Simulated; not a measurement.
**Single-point calculation, with input and output: Ir3B**

System: Ir3B (4 atoms in the cell).
Method: DFT, r2SCAN, dispersion d3bj, plane waves, PAW, no spin polarisation.

The structure was made by swapping elements on the sites of another compound; it need not be a known phase. Figures and captions count atoms from 1; the log counts them from 0 in places.

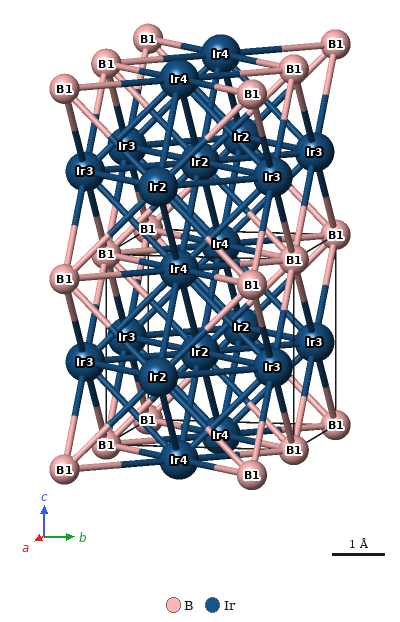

**Figure 1.** The structure as given in the input (ball-and-stick view of the cell of the calculation, repeated 2 × 1 × 2, seen slightly off an axis; atoms are numbered from 1 in the order of the input).

Input file
```yaml
crystal:
  lattice:
    - [3.7461228713, 0.0, 0.0]
    - [0.0, 3.7461228713, 0.0]
    - [0.0, 0.0, 3.7461228713]
  atoms:
    - { symbol: B, position: [0.0, 0.0, 0.0] }
    - { symbol: Ir, position: [0.0, 0.5, 0.5] }
    - { symbol: Ir, position: [0.5, 0.0, 0.5] }
    - { symbol: Ir, position: [0.5, 0.5, 0.0] }
kpoints:
  mp_grid: { grid: [12, 12, 12] }
hamiltonian:
  xc: r2scan
  dispersion: d3bj
scf:
  occupations: { method: gaussian, width: 0.1 }
  initial_density: { chi_scale: 0.1 }
output:
  forces: true
  eigenvalues: true
  stress: true
```

Command:
```bash
dft run input.yaml --threads 1 --pin off --max-ram 2560MiB --backend cpu --events-out ev --progress --plain --runs-dir out
```

Log
```
Warning: the engine holds no damping parameters fitted to this dispersion correction and functional, so the run takes those fitted to r2scan beside the three-body term, which d3bj leaves out (hamiltonian.dispersion, under Limitations)
Engine: dft, aarch64-unknown-linux-gnu
Pseudopotentials: kind: paw
Pseudopotential: B, paw, valence charge 3, recommended cutoff 500 eV (meta_gga), B.paw
Pseudopotential: Ir, paw, valence charge 17, recommended cutoff 500 eV (meta_gga), Ir.paw
Functional definition: r2SCAN
  parameter k0 = 0.174
  parameter k1 = 0.065
  parameter a1 = 4.9479
  exchange = r2scan_x(k0 = k0, k1 = k1, a1 = a1)
  correlation = r2scan_c
Crystal: 4 atoms, lattice volume = 52.571 Å³
Basis set: ecut = 500 eV, 1357 PW (Γ), exchange–correlation on 120×120×120 points (64 copies of the dense FFT grid, shifted against one another)
Bands: 33, of which v1, the nominal top of the filled ones, is band 27 counted from 1 (26 counted from 0)
Symmetry: 48 space group operations
Space group: Pm-3m (ITA 221), of the structure as read, at distance tolerance 3.7e-5 Å
k-points: 84 of 1728
Non-local potential: B, projectors of the file, l = 0: 2, l = 1: 2, l = 2: 1
Non-local potential: Ir, projectors of the file, l = 0: 3, l = 1: 2, l = 2: 2, l = 3: 1
PAW form: soft (Blöchl's): semilocal exchange-correlation on the pseudo side does not see the compensation charge
PAW frozen core: B, regenerated for the run's functional (the file was generated under x = pbe(κ = 0.804, μ = 0.2195149727645171), c = pbe(β = 0.06672455060314922))
PAW frozen core: Ir, regenerated for the run's functional (the file was generated under x = pbe(κ = 0.804, μ = 0.2195149727645171), c = pbe(β = 0.06672455060314922))
PAW one-centre angular grid: B, 302 points (default); XC on 160 Gauss nodes
PAW one-centre angular grid: Ir, 590 points (default); XC on 160 Gauss nodes
Initial density: superposition of atomic densities (chi_scale 0.1, normalization cell, long waves kept (reshape's long-wave potential 0.00 eV rms))
Initial wavefunctions: pseudopotential atomic-orbital guess
Functional: x = r2scan, c = r2scan; τ floored in thin density (d = 2e-4 eV/Å³)
iter 1 solved again at ethr=9.16e-4 eV; its pass at ethr=3.10e-3 eV (dr2=4.94e-1 eV) is discarded
SCF iter   1: F=—  HF=-36000.780942 eV  |F-HF|=—  |Δ(HF+E_count)|=         —  Δρ=3.72e-2  dr2=4.98e-1  dr2_τ=1.12e-1  ethr=9.16e-4  ⟨swp⟩=1.0  Hψ=12988  notcnv=0
preconditioner: auto → Kerker (q_TF=auto, 2.741 Å⁻¹)  [metal: Δε(μ)=0.021 eV  Ē_g=7.198 eV  σ=0.100 eV  W_gap=0.12  n_scr=18 (ndim 8)  ℏωp=28.1 eV  f_vac=0.000  D(μ)=4.62/eV (n_scr^D=56)]
SCF iter   2: F=—  HF=-36000.865043 eV  |F-HF|=—  |Δ(HF+E_count)|=   8.41e-2  Δρ=2.18e-2  dr2=1.68e-1  dr2_τ=6.98e-3  ethr=9.16e-4  ⟨swp⟩=2.0  Hψ=4177  notcnv=0
SCF iter   3: F=—  HF=-36000.868479 eV  |F-HF|=—  |Δ(HF+E_count)|=   3.44e-3  Δρ=3.27e-3  dr2=4.32e-3  dr2_τ=4.83e-4  ethr=3.12e-4  ⟨swp⟩=2.0  Hψ=4413  notcnv=0  defer=2
SCF iter   4: F=—  HF=-36000.868751 eV  |F-HF|=—  |Δ(HF+E_count)|=   2.72e-4  Δρ=9.88e-4  dr2=3.05e-4  dr2_τ=7.79e-5  ethr=7.99e-6  ⟨swp⟩=2.2  Hψ=4266  notcnv=0  defer=2
SCF iter   5: F=—  HF=-36000.868931 eV  |F-HF|=—  |Δ(HF+E_count)|=   1.80e-4  Δρ=2.45e-4  dr2=2.54e-5  dr2_τ=1.64e-6  ethr=5.65e-7  ⟨swp⟩=2.0  Hψ=4007  notcnv=0  defer=2
SCF iter   6: F=—  HF=-36000.868954 eV  |F-HF|=—  |Δ(HF+E_count)|=   2.26e-5  Δρ=8.49e-5  dr2=3.52e-6  dr2_τ=9.05e-8  ethr=4.70e-8  ⟨swp⟩=2.0  Hψ=3952  notcnv=0  defer=2
SCF iter   7: F=—  HF=-36000.868958 eV  |F-HF|=—  |Δ(HF+E_count)|=   4.44e-6  Δρ=1.54e-5  dr2=1.14e-7  dr2_τ=6.01e-9  ethr=6.52e-9  ⟨swp⟩=2.0  Hψ=4036  notcnv=0  defer=2
SCF iter   8: F=-36000.868958 eV  HF=-36000.868958 eV  |F-HF|=3.60e-9  |Δ(HF+E_count)|=   1.39e-7  Δρ=3.10e-6  dr2=2.68e-9  dr2_τ=3.15e-10  ethr=1.85e-10  ⟨swp⟩=4.8  Hψ=9409  notcnv=0
the search or the solves at the SCF's close seem to have found levels that the self-consistency loop had missed (the run counts 4). By its estimate they hold under 1e-12 electrons; where the run keeps them, the occupations were computed again with them
SCF 1 converged in 8 iterations: F = -36000.868958 eV  dr2 = 2.68e-9
  greatest PAW one-centre occupation: 1.001 electrons in one spin orbital (limit 2), on the Ir atom at site 2 (counted from 0), in its partial waves of l = 1
SCF converged after 8 iterations
Free energy (F): -36000.868958 eV
Harris-Foulkes:  -36000.868958 eV  (|F-HF|=3.60e-9)
Internal energy: -36000.844495 eV  (E = F + TS)
E sigma→0 (E₀):  -36000.856727 eV
Entropy (-TS):   -0.024463 eV (-6.116 meV/atom)
Fermi energy:    21.675444 eV
--- Per-component energies (eV) ---
  E_band       = -427.602681
  E_kinetic    = 1912.705210
  E_local      = -4043.242523  (includes V_loc(G=0)·N_el)
  E_nonlocal   = 234.257832
  E_hartree    = 1582.639962
  E_xc         = -794.481550
  E_vxc        = -1037.891789  (∫ρ·V_xc dr)
  E_paw        = -27829.821689  (= ΣΔE_a)
  E_vpaw       = -722.987013  (= ΣTr[D̂ρ^β])
  E_aug_tail   = -0.000076  (compensation charges beyond the density's cutoff)
  E_vtau       = 64.275841  (kinetic-family band-sum trace: ∫τ·v_τ [+ j·A + Jᵃ·Aᵃ] dr)
  E_ewald      = -7060.854276
  E_disp       = -1.078262  (pairwise vdW)
  E_core_change = -0.969123  (= ΣΔE_core)
  E_smearing   = -0.024463  (= −TS)
  E_closure    = -0.000000  (closes the sum)
  Σ components = -36000.868958   (vs F -36000.868958, Δ=0.00e0)
--- Forces (eV/Å), atoms counted from 1 ---
  atom   1  B     -0.00000000     0.00000000     0.00000000
  atom   2  Ir     0.00000000    -0.00000000     0.00000000
  atom   3  Ir     0.00000000    -0.00000000     0.00000000
  atom   4  Ir    -0.00000000     0.00000000    -0.00000000
  max |Σ_I F_I| component: 6.36e-29 eV/Å
--- Stress (GPa, compression-positive) ---
       -8.541745      -0.000000      -0.000000
        0.000000      -8.541745       0.000000
        0.000000       0.000000      -8.541745
  P = ⅓ Tr σ = -8.5417 GPa (-85.417 kbar)
--- Band table (eV; the first three rows and the last of 84) ---
  k-point 0: bands = ["-72.6835", "-72.5783", "-72.5783", "-29.3205", "-29.3205", "-29.3205", "-28.8090", "-28.8090", "-28.8090", "-28.5908", "-28.5908", "-28.5908", "9.6441", "12.9494", "15.2833", "15.2833", "15.2833", "15.6464", "15.6464", "20.1912", "20.1912", "20.1912", "20.6912", "20.6912", "20.6912", "22.0263", "22.0263", "23.5726", "24.2667", "24.2667", "24.2667", "24.8835", "29.8544"]
  k-point 1: bands = ["-72.6819", "-72.5799", "-72.5783", "-29.3137", "-29.3137", "-29.3093", "-28.8111", "-28.8111", "-28.8097", "-28.6043", "-28.5959", "-28.5959", "9.7414", "13.0270", "15.3129", "15.3370", "15.3370", "15.6035", "15.7437", "19.7236", "19.7236", "20.1295", "20.4235", "21.1806", "21.1806", "21.9300", "22.0297", "23.4482", "24.0834", "24.0834", "24.2671", "25.1042", "29.2210"]
  k-point 2: bands = ["-72.6773", "-72.5845", "-72.5783", "-29.2942", "-29.2942", "-29.2762", "-28.8178", "-28.8178", "-28.8116", "-28.6438", "-28.6099", "-28.6099", "10.0282", "13.2479", "15.3970", "15.4526", "15.4912", "15.4912", "16.0289", "19.1676", "19.1676", "19.8685", "19.9589", "21.5920", "21.6484", "21.6484", "22.0324", "23.0907", "23.8255", "23.8255", "24.2681", "25.4598", "28.3641"]
  k-point 83: bands = ["-72.6130", "-72.6130", "-72.6130", "-29.6229", "-29.1888", "-29.1888", "-29.1888", "-28.6786", "-28.6786", "-28.5607", "-28.5607", "-28.5607", "11.9314", "14.5214", "14.5214", "14.5214", "17.9879", "17.9879", "17.9879", "18.7953", "18.7953", "18.7953", "19.8622", "19.8622", "19.8622", "21.1454", "21.1454", "21.6476", "23.3918", "23.5979", "23.5979", "23.5979", "29.2285"]
```

Summary

| quantity | value |
| --- | --- |
| outcome | converged |
| space group (tolerance 0.01 Å) | Pm-3m (221) |
| electrons treated | 54 |
| free energy | −36000.8690 eV |
| Fermi energy | 21.675 eV |
| gap on the k-point mesh | none (metallic) |
| pressure | −8.54 GPa |
| largest force (length of the vector) | under 0.001 eV/Å |
| hardware | 1 thread of Arm Neoverse V2, 24 GiB of memory available, shared host |
| wall time | 19 s |
| peak memory | 0.51 GiB |

Notes

Settings chosen away from the usual ones: hamiltonian.xc set to r2scan (from pbe); hamiltonian.dispersion set to d3bj; scf.initial_density.chi_scale set to 0.1; basis.ecutwfc removed. Notes on the run: the dispersion correction has no parameters fitted for this combination and takes those fitted for r2SCAN with other terms. Spin–orbit coupling is left out, which matters for Ir. The cell is under a tension of 8.5 GPa at this level, so it is not at its equilibrium volume.
